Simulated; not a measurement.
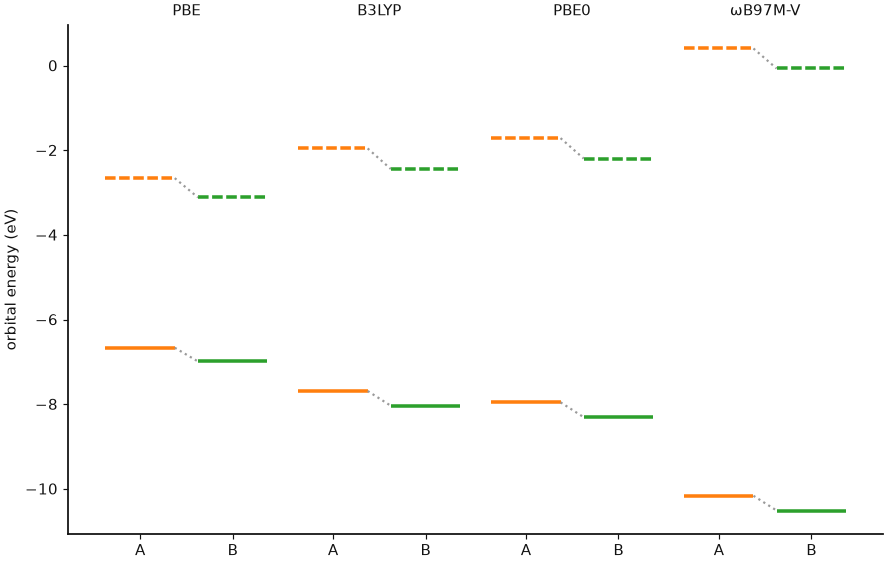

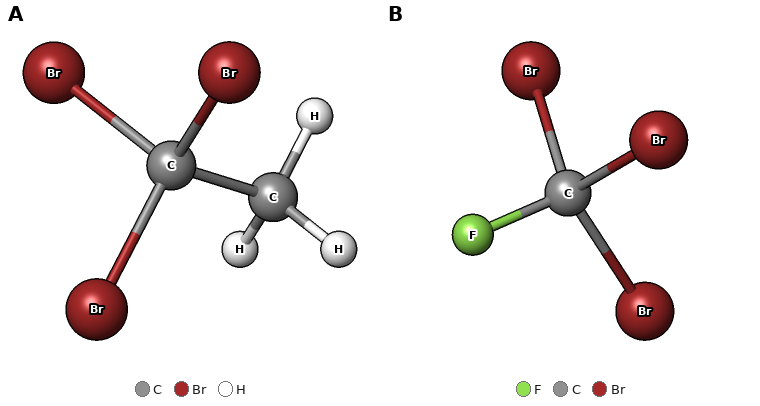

One change: A, C₂H₃Br₃ (SMILES CC(Br)(Br)Br), becomes B, CBr₃F (SMILES FC(Br)(Br)Br). CH₃ on C is replaced by F. HOMO (solid) and LUMO (dashed) computed in def2-TZVPP at PBE0-D4/def2-TZVP geometries, both minima by their frequencies, gas phase. Empty levels above zero depend strongly on the basis.

What does the change do to HOMO and LUMO?

Answer. PBE: the HOMO falls by 0.32 eV, the LUMO falls by 0.45 eV, and the separation goes from 4.01 to 3.88 eV. B3LYP: the HOMO falls by 0.35 eV, the LUMO falls by 0.49 eV, and the separation goes from 5.73 to 5.59 eV. PBE0: the HOMO falls by 0.35 eV, the LUMO falls by 0.48 eV, and the separation goes from 6.24 to 6.11 eV. ωB97M-V: the HOMO falls by 0.35 eV, the LUMO falls by 0.47 eV, and the separation goes from 10.57 to 10.44 eV.

Do the functionals agree on the effect?

Answer. They agree on the direction for both levels; the HOMO shift lies between −0.35 and −0.32 eV and the LUMO shift between −0.49 and −0.45 eV, while the separations themselves differ by up to 6.6 eV between functionals.
